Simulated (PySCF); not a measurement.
Geometry relaxation of CH₉NOSi₄

CH₉NOSi₄, SMILES N#C[Si]([SiH3])([SiH3])O[SiH3], computed with PBE0-D3(BJ)/def2-SVP geometry optimisation, gas phase (PySCF 2.14.0).

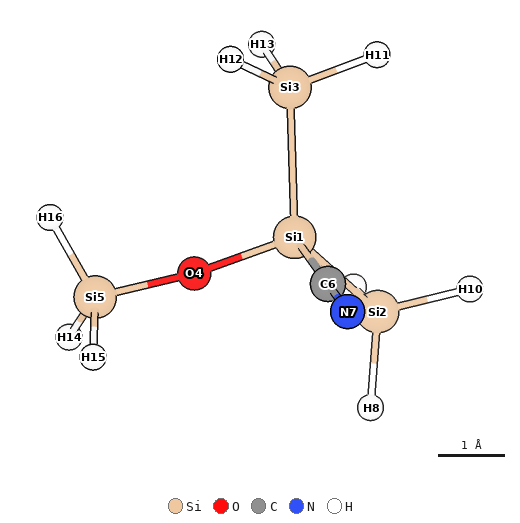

The input geometry (ball-and-stick view, seen at a tilt; atoms are numbered from 1 in the order of the input). Bond lengths as drawn: C–N 1.15 Å, C–Si 1.87 Å, H–Si 1.44 to 1.48 Å, O–Si 1.59 to 1.66 Å and Si–Si 2.32 to 2.36 Å.

## Input file
```
{"job": {"xc": "PBE0", "basis": "def2-SVP", "d3": "d3bj", "grid": 2, "kind": "geom", "shake": 0.01}, "charge": 0, "multiplicity": 1}
Si    -0.388968    -0.062657     0.329495
Si    -1.658257     1.920738     0.278646
Si    -1.090266    -2.116377    -0.492846
O      1.033971     0.350812    -0.415778
Si     2.555192     0.333832    -0.867380
C      0.071062    -0.319938     2.120698
N      0.364876    -0.503206     3.221881
H     -0.993207     3.098918     0.885137
H     -1.996413     2.309912    -1.076844
H     -2.921403     1.702442     0.998282
H     -2.286740    -2.555654     0.231264
H     -0.065073    -3.179179    -0.344335
H     -1.441663    -2.028764    -1.919936
H      2.648317     1.490257    -1.746792
H      3.360177     0.464680     0.351475
H      2.796942    -0.917129    -1.530823
```

The first line tells a small driver script what to run in PySCF; the rest is the geometry in Å.

Launch command:
```bash
OMP_NUM_THREADS=1 python <driver script> task.json out
```

## Output
```
step   0  E = -1330.33662223  max force = 0.059050
step   1  E = -1330.34891566  max force = 0.007179
step   2  E = -1330.34978668  max force = 0.004693
step   3  E = -1330.35001656  max force = 0.001811
step   4  E = -1330.35015850  max force = 0.001312
step   5  E = -1330.35030203  max force = 0.002377
step   6  E = -1330.35042273  max force = 0.002414
step   7  E = -1330.35052220  max force = 0.001649
step   8  E = -1330.35059897  max force = 0.001128
step   9  E = -1330.35068441  max force = 0.001876
step  10  E = -1330.35073542  max force = 0.001600
step  11  E = -1330.35075320  max force = 0.000506
step  12  E = -1330.35075716  max force = 0.000227
optimisation converged
```

## Trajectory as extended XYZ (Å, eV, eV/Å), 13 frames, from step=0 to step=12
```
16
Properties=species:S:1:pos:R:3:forces:R:3 step=0 energy=-36200.30336
Si   -0.3890   -0.0627    0.3295    0.7878   0.7190   0.0127
Si   -1.6583    1.9207    0.2787   -0.0571  -0.2525   0.4468
Si   -1.0903   -2.1164   -0.4929   -0.0921  -0.2387  -0.0347
O     1.0340    0.3508   -0.4158   -3.0365  -0.1814   0.8179
Si    2.5552    0.3338   -0.8674    1.3385   0.4907   0.0202
C     0.0711   -0.3199    2.1207   -0.3355  -0.0332  -0.6707
N     0.3649   -0.5032    3.2219    0.2063  -0.1000   0.7991
H    -0.9932    3.0989    0.8851    0.3505  -0.0452   0.1908
H    -1.9964    2.3099   -1.0768   -0.1297   0.0582  -0.9158
H    -2.9214    1.7024    0.9983   -0.4234  -0.1155   0.2697
H    -2.2867   -2.5556    0.2313   -0.4706  -0.1019   0.3203
H    -0.0651   -3.1792   -0.3443    0.2841   0.0407   0.0996
H    -1.4417   -2.0288   -1.9199   -0.0490   0.1702  -0.4199
H     2.6483    1.4903   -1.7468    0.5362   0.4728  -0.5369
H     3.3602    0.4647    0.3515    0.5879   0.0602   0.2508
H     2.7969   -0.9171   -1.5308    0.5025  -0.9433  -0.6500
16
Properties=species:S:1:pos:R:3:forces:R:3 step=1 energy=-36200.63788
Si   -0.3723   -0.0354    0.3512    0.3650   0.2522   0.0324
Si   -1.7396    1.8709    0.2832   -0.1046  -0.0694   0.1424
Si   -1.1476   -2.0738   -0.4854   -0.1210  -0.1068   0.0202
O     1.0409    0.3695   -0.4013   -0.3692   0.0098  -0.0466
Si    2.6191    0.3415   -0.8777    0.0510   0.1458   0.1596
C     0.0750   -0.3177    2.1443   -0.0997  -0.0766   0.0626
N     0.3618   -0.5039    3.2538   -0.0125   0.0119  -0.0060
H    -1.0315    3.0253    0.9061    0.0861  -0.0149   0.0382
H    -2.0679    2.2103   -1.1223    0.0021  -0.0019  -0.2350
H    -3.0133    1.6202    1.0123   -0.0767  -0.0407   0.0750
H    -2.3609   -2.5000    0.2621   -0.1030  -0.0149   0.0814
H    -0.0891   -3.1129   -0.3334    0.0749   0.0099   0.0035
H    -1.5027   -1.9300   -1.9246    0.0182   0.0518  -0.0967
H     2.8226    1.4876   -1.7965    0.0959   0.0749  -0.0987
H     3.4921    0.4698    0.3190    0.0997   0.0139   0.0365
H     2.9020   -0.9326   -1.5686    0.0940  -0.2451  -0.1689
16
Properties=species:S:1:pos:R:3:forces:R:3 step=2 energy=-36200.66159
Si   -0.3576   -0.0202    0.3530    0.2413   0.0909   0.0294
Si   -1.7585    1.8569    0.2904   -0.1115  -0.0057   0.0063
Si   -1.1574   -2.0588   -0.4793   -0.0962  -0.0488   0.0130
O     1.0514    0.3841   -0.4092   -0.1618   0.0288  -0.0446
Si    2.6357    0.3418   -0.8872    0.0958  -0.0229   0.0269
C     0.0611   -0.3139    2.1530   -0.0280  -0.0344  -0.0149
N     0.3280   -0.5049    3.2666   -0.0196   0.0034   0.0111
H    -1.0462    3.0097    0.9177    0.0121  -0.0112   0.0030
H    -2.0798    2.1833   -1.1322    0.0165  -0.0157  -0.0050
H    -3.0300    1.5827    1.0274    0.0239  -0.0098   0.0002
H    -2.3760   -2.4775    0.2782    0.0121   0.0154   0.0000
H    -0.0908   -3.0942   -0.3314    0.0074   0.0102  -0.0075
H    -1.5069   -1.8989   -1.9237    0.0165   0.0104   0.0009
H     2.8719    1.4801   -1.8194    0.0008  -0.0096   0.0017
H     3.5263    0.4657    0.3032   -0.0058   0.0032  -0.0082
H     2.9172   -0.9472   -1.5849   -0.0035  -0.0041  -0.0123
16
Properties=species:S:1:pos:R:3:forces:R:3 step=3 energy=-36200.66784
Si   -0.3383   -0.0046    0.3502    0.0931  -0.0085   0.0246
Si   -1.7748    1.8451    0.2950   -0.0267  -0.0008  -0.0283
Si   -1.1621   -2.0408   -0.4757   -0.0224   0.0138   0.0056
O     1.0644    0.3993   -0.4204   -0.0628   0.0475  -0.0350
Si    2.6530    0.3355   -0.8929    0.0602  -0.0652  -0.0054
C     0.0604   -0.3084    2.1527    0.0266  -0.0066  -0.0242
N     0.3089   -0.5043    3.2697   -0.0229  -0.0016   0.0111
H    -1.0736    3.0048    0.9225   -0.0174   0.0083  -0.0053
H    -2.0985    2.1599   -1.1314    0.0027  -0.0025   0.0340
H    -3.0356    1.5422    1.0382    0.0187  -0.0059  -0.0062
H    -2.3790   -2.4468    0.2914    0.0158   0.0101  -0.0084
H    -0.0973   -3.0795   -0.3367   -0.0120  -0.0073  -0.0077
H    -1.5132   -1.8711   -1.9191    0.0017  -0.0079   0.0099
H     2.9102    1.4646   -1.8314   -0.0186  -0.0102   0.0152
H     3.5436    0.4540    0.2980   -0.0184  -0.0010  -0.0032
H     2.9205   -0.9614   -1.5881   -0.0177   0.0376   0.0232
16
Properties=species:S:1:pos:R:3:forces:R:3 step=4 energy=-36200.67171
Si   -0.3171    0.0127    0.3435   -0.0336  -0.0675   0.0285
Si   -1.7909    1.8343    0.2983    0.0378   0.0013  -0.0266
Si   -1.1645   -2.0194   -0.4749    0.0286   0.0389  -0.0055
O     1.0781    0.4180   -0.4353    0.0036   0.0662  -0.0384
Si    2.6711    0.3241   -0.8946    0.0201  -0.0599  -0.0018
C     0.0727   -0.2998    2.1458    0.0528   0.0120  -0.0141
N     0.3057   -0.5004    3.2654   -0.0198  -0.0041   0.0041
H    -1.1148    3.0102    0.9236   -0.0269   0.0138  -0.0076
H    -2.1286    2.1396   -1.1263   -0.0080   0.0053   0.0288
H    -3.0362    1.4950    1.0502    0.0043  -0.0066  -0.0036
H    -2.3769   -2.4103    0.3056    0.0053   0.0033  -0.0049
H    -0.1085   -3.0689   -0.3492   -0.0180  -0.0132  -0.0036
H    -1.5260   -1.8448   -1.9150   -0.0080  -0.0121   0.0083
H     2.9527    1.4436   -1.8367   -0.0160  -0.0043   0.0126
H     3.5521    0.4347    0.3036   -0.0113  -0.0036   0.0001
H     2.9196   -0.9802   -1.5817   -0.0111   0.0306   0.0237
16
Properties=species:S:1:pos:R:3:forces:R:3 step=5 energy=-36200.67561
Si   -0.2923    0.0359    0.3313   -0.1222  -0.1017   0.0350
Si   -1.8108    1.8220    0.3018    0.0700   0.0078  -0.0099
Si   -1.1655   -1.9903   -0.4774    0.0535   0.0339  -0.0159
O     1.0932    0.4464   -0.4583    0.0492   0.0850  -0.0503
Si    2.6919    0.3058   -0.8916   -0.0175  -0.0348   0.0165
C     0.1012   -0.2844    2.1308    0.0507   0.0239   0.0009
N     0.3213   -0.4903    3.2520   -0.0082  -0.0053  -0.0037
H    -1.1773    3.0238    0.9220   -0.0203   0.0096  -0.0054
H    -2.1766    2.1161   -1.1170   -0.0128   0.0061   0.0084
H    -3.0322    1.4316    1.0670   -0.0086  -0.0069   0.0003
H    -2.3698   -2.3622    0.3232   -0.0062  -0.0019   0.0013
H    -0.1256   -3.0579   -0.3716   -0.0139  -0.0105   0.0031
H    -1.5488   -1.8131   -1.9114   -0.0119  -0.0068   0.0039
H     3.0130    1.4114   -1.8359   -0.0047   0.0019   0.0038
H     3.5531    0.4028    0.3214    0.0017  -0.0053   0.0021
H     2.9136   -1.0089   -1.5642    0.0011   0.0052   0.0099
16
Properties=species:S:1:pos:R:3:forces:R:3 step=6 energy=-36200.67889
Si   -0.2734    0.0591    0.3165   -0.1241  -0.0987   0.0354
Si   -1.8301    1.8124    0.3054    0.0544   0.0132   0.0078
Si   -1.1634   -1.9628   -0.4839    0.0419   0.0073  -0.0166
O     1.1021    0.4801   -0.4850    0.0526   0.0945  -0.0609
Si    2.7056    0.2852   -0.8832   -0.0293  -0.0124   0.0317
C     0.1399   -0.2646    2.1104    0.0190   0.0233   0.0117
N     0.3574   -0.4744    3.2315    0.0077  -0.0048  -0.0073
H    -1.2414    3.0396    0.9191   -0.0026   0.0002  -0.0002
H    -2.2296    2.0949   -1.1057   -0.0094   0.0012  -0.0098
H    -3.0253    1.3723    1.0853   -0.0127  -0.0030   0.0023
H    -2.3575   -2.3204    0.3384   -0.0102  -0.0041   0.0047
H    -0.1390   -3.0469   -0.3985   -0.0029  -0.0021   0.0077
H    -1.5741   -1.7841   -1.9099   -0.0081   0.0027   0.0000
H     3.0767    1.3742   -1.8273    0.0054   0.0045  -0.0041
H     3.5415    0.3646    0.3484    0.0098  -0.0051   0.0026
H     2.8989   -1.0407   -1.5394    0.0086  -0.0168  -0.0049
16
Properties=species:S:1:pos:R:3:forces:R:3 step=7 energy=-36200.68160
Si   -0.2623    0.0817    0.2998   -0.0581  -0.0662   0.0238
Si   -1.8490    1.8067    0.3105    0.0109   0.0111   0.0183
Si   -1.1566   -1.9399   -0.4937    0.0106  -0.0211  -0.0065
O     1.1024    0.5195   -0.5156    0.0196   0.0848  -0.0560
Si    2.7085    0.2635   -0.8709   -0.0146  -0.0036   0.0346
C     0.1838   -0.2409    2.0860   -0.0258   0.0127   0.0171
N     0.4107   -0.4530    3.2048    0.0226  -0.0023  -0.0080
H    -1.2977    3.0541    0.9172    0.0166  -0.0076   0.0047
H    -2.2828    2.0779   -1.0924   -0.0013  -0.0035  -0.0184
H    -3.0187    1.3251    1.1056   -0.0103   0.0057   0.0021
H    -2.3382   -2.2922    0.3495   -0.0073  -0.0042   0.0035
H    -0.1409   -3.0332   -0.4274    0.0086   0.0073   0.0079
H    -1.5963   -1.7597   -1.9107   -0.0002   0.0102  -0.0033
H     3.1399    1.3325   -1.8114    0.0096   0.0037  -0.0078
H     3.5145    0.3206    0.3820    0.0103  -0.0028   0.0013
H     2.8709   -1.0738   -1.5111    0.0087  -0.0241  -0.0135
16
Properties=species:S:1:pos:R:3:forces:R:3 step=8 energy=-36200.68369
Si   -0.2637    0.0946    0.2889    0.0237  -0.0213   0.0058
Si   -1.8609    1.8085    0.3155   -0.0277   0.0024   0.0170
Si   -1.1465   -1.9318   -0.5026   -0.0172  -0.0320   0.0070
O     1.0928    0.5495   -0.5376   -0.0299   0.0580  -0.0331
Si    2.6986    0.2480   -0.8603    0.0129  -0.0085   0.0233
C     0.2125   -0.2231    2.0685   -0.0542  -0.0016   0.0153
N     0.4574   -0.4348    3.1835    0.0279   0.0009  -0.0057
H    -1.3191    3.0621    0.9172    0.0255  -0.0100   0.0057
H    -2.3140    2.0747   -1.0826    0.0064  -0.0041  -0.0149
H    -3.0187    1.3137    1.1209   -0.0036   0.0123   0.0004
H    -2.3189   -2.2924    0.3509   -0.0012  -0.0030  -0.0006
H    -0.1257   -3.0207   -0.4462    0.0138   0.0114   0.0036
H    -1.6029   -1.7503   -1.9141    0.0069   0.0107  -0.0045
H     3.1771    1.3022   -1.7946    0.0073   0.0009  -0.0062
H     3.4824    0.2847    0.4078    0.0054   0.0003  -0.0004
H     2.8379   -1.0963   -1.4930    0.0042  -0.0163  -0.0128
16
Properties=species:S:1:pos:R:3:forces:R:3 step=9 energy=-36200.68601
Si   -0.2770    0.0996    0.2840    0.0965   0.0285  -0.0124
Si   -1.8677    1.8185    0.3210   -0.0518  -0.0083   0.0062
Si   -1.1316   -1.9369   -0.5105   -0.0353  -0.0260   0.0197
O     1.0723    0.5728   -0.5517   -0.0761   0.0223  -0.0015
Si    2.6762    0.2356   -0.8514    0.0417  -0.0205   0.0018
C     0.2259   -0.2102    2.0581   -0.0603  -0.0175   0.0075
N     0.4976   -0.4190    3.1673    0.0224   0.0040  -0.0009
H    -1.3065    3.0655    0.9186    0.0223  -0.0080   0.0035
H    -2.3258    2.0869   -1.0758    0.0117  -0.0017  -0.0029
H    -3.0276    1.3382    1.1328    0.0053   0.0136  -0.0014
H    -2.2975   -2.3206    0.3423    0.0054  -0.0013  -0.0052
H    -0.0908   -3.0066   -0.4563    0.0121   0.0093  -0.0033
H    -1.5921   -1.7544   -1.9206    0.0113   0.0045  -0.0038
H     3.1926    1.2802   -1.7770    0.0001  -0.0026  -0.0006
H     3.4444    0.2504    0.4270   -0.0027   0.0031  -0.0016
H     2.7961   -1.1113   -1.4855   -0.0025   0.0006  -0.0050
16
Properties=species:S:1:pos:R:3:forces:R:3 step=10 energy=-36200.68740
Si   -0.2890    0.1007    0.2845    0.0823   0.0371  -0.0140
Si   -1.8702    1.8284    0.3251   -0.0360  -0.0104  -0.0044
Si   -1.1192   -1.9448   -0.5135   -0.0249  -0.0077   0.0183
O     1.0551    0.5849   -0.5564   -0.0657   0.0034   0.0152
Si    2.6570    0.2282   -0.8489    0.0422  -0.0237  -0.0124
C     0.2220   -0.2057    2.0570   -0.0362  -0.0197  -0.0001
N     0.5117   -0.4123    3.1622    0.0104   0.0043   0.0016
H    -1.2812    3.0635    0.9211    0.0091  -0.0025   0.0006
H    -2.3216    2.1028   -1.0731    0.0086   0.0016   0.0055
H    -3.0378    1.3716    1.1387    0.0072   0.0081  -0.0011
H    -2.2826   -2.3509    0.3321    0.0061  -0.0006  -0.0056
H    -0.0578   -2.9940   -0.4568    0.0047   0.0030  -0.0058
H    -1.5729   -1.7625   -1.9258    0.0082  -0.0027  -0.0021
H     3.1923    1.2695   -1.7676   -0.0046  -0.0028   0.0029
H     3.4195    0.2268    0.4330   -0.0062   0.0030  -0.0012
H     2.7631   -1.1176   -1.4896   -0.0053   0.0097   0.0026
16
Properties=species:S:1:pos:R:3:forces:R:3 step=11 energy=-36200.68789
Si   -0.2921    0.1034    0.2856    0.0260   0.0170  -0.0083
Si   -1.8715    1.8334    0.3269   -0.0080  -0.0062  -0.0061
Si   -1.1126   -1.9465   -0.5133   -0.0057   0.0046   0.0084
O     1.0489    0.5908   -0.5573   -0.0255   0.0012   0.0162
Si    2.6494    0.2231   -0.8500    0.0215  -0.0147  -0.0129
C     0.2156   -0.2051    2.0587   -0.0103  -0.0110  -0.0021
N     0.5097   -0.4117    3.1627    0.0019   0.0025   0.0010
H    -1.2695    3.0622    0.9233   -0.0002   0.0013  -0.0005
H    -2.3174    2.1118   -1.0720    0.0026   0.0026   0.0049
H    -3.0425    1.3871    1.1407    0.0033   0.0023   0.0002
H    -2.2754   -2.3630    0.3272    0.0023  -0.0008  -0.0026
H    -0.0415   -2.9859   -0.4550   -0.0002  -0.0008  -0.0032
H    -1.5599   -1.7659   -1.9279    0.0025  -0.0045  -0.0009
H     3.1924    1.2637   -1.7646   -0.0033  -0.0011   0.0022
H     3.4100    0.2119    0.4328   -0.0037   0.0011  -0.0002
H     2.7449   -1.1208   -1.4959   -0.0032   0.0065   0.0039
16
Properties=species:S:1:pos:R:3:forces:R:3 step=12 energy=-36200.68800
Si   -0.2916    0.1055    0.2866   -0.0044   0.0017  -0.0052
Si   -1.8714    1.8353    0.3269    0.0039  -0.0015  -0.0029
Si   -1.1107   -1.9452   -0.5125    0.0020   0.0049   0.0014
O     1.0493    0.5920   -0.5556    0.0002   0.0047   0.0117
Si    2.6489    0.2204   -0.8514    0.0040  -0.0061  -0.0076
C     0.2112   -0.2060    2.0605    0.0004  -0.0038  -0.0008
N     0.5037   -0.4133    3.1648   -0.0007   0.0009   0.0001
H    -1.2680    3.0631    0.9244   -0.0021   0.0015  -0.0005
H    -2.3149    2.1158   -1.0721   -0.0002   0.0016   0.0015
H    -3.0431    1.3906    1.1401    0.0006  -0.0004   0.0006
H    -2.2742   -2.3637    0.3258   -0.0003  -0.0005  -0.0004
H    -0.0381   -2.9832   -0.4529   -0.0009  -0.0010  -0.0004
H    -1.5548   -1.7671   -1.9285   -0.0004  -0.0026  -0.0004
H     3.1931    1.2623   -1.7636   -0.0008  -0.0002   0.0007
H     3.4101    0.2040    0.4309   -0.0006  -0.0002   0.0004
H     2.7390   -1.1217   -1.5011   -0.0008   0.0010   0.0019
```

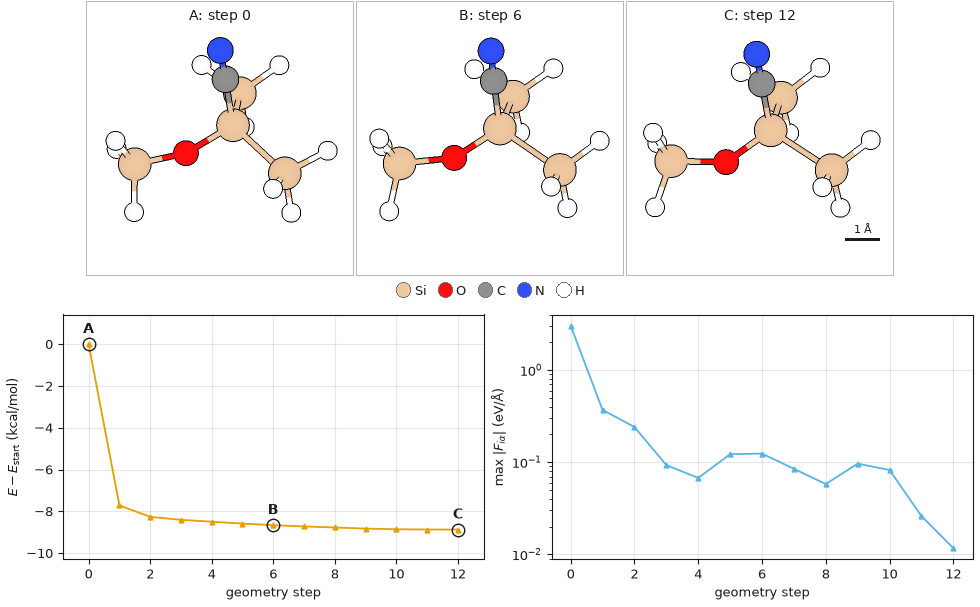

Frames of the relaxation (ball-and-stick view, seen at a tilt) above the curves, on which the letters mark them (steps are counted from 0).

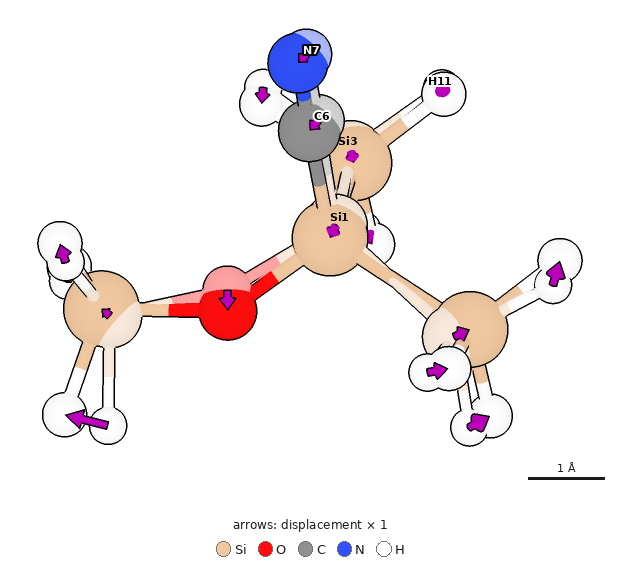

Start (faint) and end (solid) with the displacements as pink arrows, at true length (ball-and-stick view, seen at a tilt). The two geometries are laid on each other by the best rigid fit. H14 moves most after the best rigid fit: 0.59 Å. Largest moves by element: H 0.59 Å, O 0.28 Å, Si 0.24 Å, C 0.19 Å, N 0.17 Å. Distances before and after: O4–Si5 1.587 → 1.669 Å, Si5–H16 1.436 → 1.494 Å, Si2–H9 1.450 → 1.494 Å, Si5–H14 1.456 → 1.488 Å. Among the angles that change: Si1–O4–Si5 161.4° → 143.2°, Si2–Si1–Si3 125.1° → 114.5°, Si2–Si1–O4 104.0° → 109.7°. After 12 geometry steps the energy has fallen by 8.87 kcal/mol. Largest force component: 3 eV/Å at the start, 0.012 eV/Å at the end. (Atoms are counted from 1 in the order of the input.)

## Results in brief

| quantity | value |
| --- | --- |
| outcome | converged |
| total energy | −1330.350757 hartree |
| dipole moment | 3.08 D |
| point group | C1 |
| hardware | 1 CPU thread, shared host |
| wall time | 3 min |
| peak memory | 0.81 GiB |

Hardware: one thread of Arm Neoverse V2. The machine was shared with other jobs.
